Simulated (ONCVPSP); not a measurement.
Gd: pseudopotential generation

- system: gadolinium (Gd, Z = 64), core [Kr] 4d10, reference valence 4f7 5s2 5p6 5d1 6s2, valence charge 18.
- method: ONCV potential, PBE, fully relativistic, made with ONCVPSP 4.0.1

## Input file
```
# ATOM AND REFERENCE CONFIGURATION
# atsym  z   nc   nv     iexc    psfile
  Gd 64.00    9    5        4      upf
#
#   n    l    f
    1    0    2.00
    2    0    2.00
    2    1    6.00
    3    0    2.00
    3    1    6.00
    3    2   10.00
    4    0    2.00
    4    1    6.00
    4    2   10.00
    4    3    7.00
    5    0    2.00
    5    1    6.00
    5    2    1.00
    6    0    2.00
#
# PSEUDOPOTENTIAL AND OPTIMIZATION
# lmax
    3
#
#   l,   rc,      ep,       ncon, nbas, qcut
    0    1.90    0.00    5    8    6.40
    1    1.50    0.00    4    8    4.80
    2    0.80    0.00    3    6   10.60
    3    0.90    0.00    4    9   15.50
#
# LOCAL POTENTIAL
# lloc, lpopt,  rc(5),   dvloc0
    4    5    0.60    0.00
#
# VANDERBILT-KLEINMAN-BYLANDER PROJECTORs
# l, nproj, debl
    0    2    1.20
    1    2    0.80
    2    2    0.90
    3    1    1.30
#
# MODEL CORE CHARGE
# icmod, fcfact, rcfact
    3    5.50    1.05
#
# LOG DERIVATIVE ANALYSIS
# epsh1, epsh2, depsh
   -3.00    5.00    0.02
#
# OUTPUT GRID
# rlmax, drl
    6.00    0.01
#
# TEST CONFIGURATIONS
# ncnf
    4
# nvcnf
#   n    l    f
    5
    4    3    7.00
    5    0    2.00
    5    1    6.00
    5    2    1.00
    6    0    1.00
#
    5
    4    3    7.00
    5    0    2.00
    5    1    6.00
    5    2    1.00
    6    0    0.00
#
    5
    4    3    7.00
    5    0    2.00
    5    1    6.00
    5    2    0.00
    6    0    0.00
#
    5
    4    3    7.00
    5    0    2.00
    5    1    6.00
    5    2    2.00
    6    0    1.00
#
```

Run as:
```bash
oncvpspr.x < Gd.dat > Gd.out
```

## Output (extracts)
```
ONCVPSP  (Optimized Norm-Conservinng Vanderbilt PSeudopotential)
relativistic version 4.0.1

#   n    l    f        energy (Ha)
    1    0    2.00    -1.8393797D+03
    2    0    2.00    -3.0354898D+02
    2    1    6.00    -2.6263539D+02    -2.8820859D+02
    3    0    2.00    -6.7293508D+01
    3    1    6.00    -5.5405469D+01    -6.0651486D+01
    3    2   10.00    -4.2804548D+01    -4.3947332D+01
    4    0    2.00    -1.3555070D+01
    4    1    6.00    -9.8021181D+00    -1.0969694D+01
    4    2   10.00    -5.3342672D+00    -5.5453746D+00
    4    3    7.00    -3.0679769D-01    -3.3456050D-01
    5    0    2.00    -1.8248511D+00
    5    1    6.00    -9.5451342D-01    -1.1142939D+00
    5    2    1.00    -8.9216759D-02    -9.9038679D-02
    6    0    2.00    -1.5163731D-01

Reference configufation results
  iterations    33
  all-electron total energy (Ha)   -1.12800946D+04

Begin loop to  construct optimized pseudo wave functions
and semi-local pseudopoentials for all angular momenta

Calculating optimized projector #   1

 for l=   0

    Fraction of norm inside rc  0.896826
    Optimizing pswf for qcut=   6.40 a_B^-1,  ecut=  20.51 Ha
    Residual kinetic energy error=  7.40D-05 Ha
 ERROR pspot:  first pseudo wave function has node,          program will stop
 ERROR pspot: try changing psp parameters for this l
```

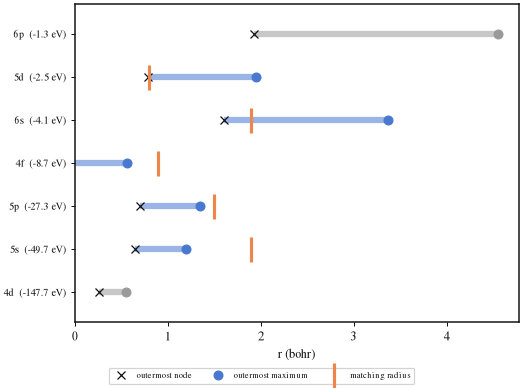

**Figure 1.** Outer shells of the all-electron reference atom: each bar runs from the outermost node (or the nucleus) to the outermost maximum of u(r); the tick is the radius chosen for the pseudo-wave. Shells without a tick have no pseudo-wave of their own. Levels, nodes and maxima are from ld1.x, scalar-relativistic.

- Radii against the shells: 5s: 1.90 bohr, outside the maximum; 5p: 1.50 bohr, outside the maximum; 4f: 0.90 bohr, outside the maximum; 6s: 1.90 bohr, between node and maximum; 5d: 0.80 bohr, between node and maximum.

## Outcome

- outcome: ended with an error
- hardware: 1 CPU thread, shared host

## What went wrong

The generator stopped with the message “ERROR pspot: first pseudo wave function has node, program will stop”. In words: the optimised pseudo-wave of the first projector has a node, so the radial equation cannot be inverted for a potential. It was at work on the s channel when it stopped.

The ONCVPSP run behind this lasted 0.26 s of wall time on one thread (processor not recorded).
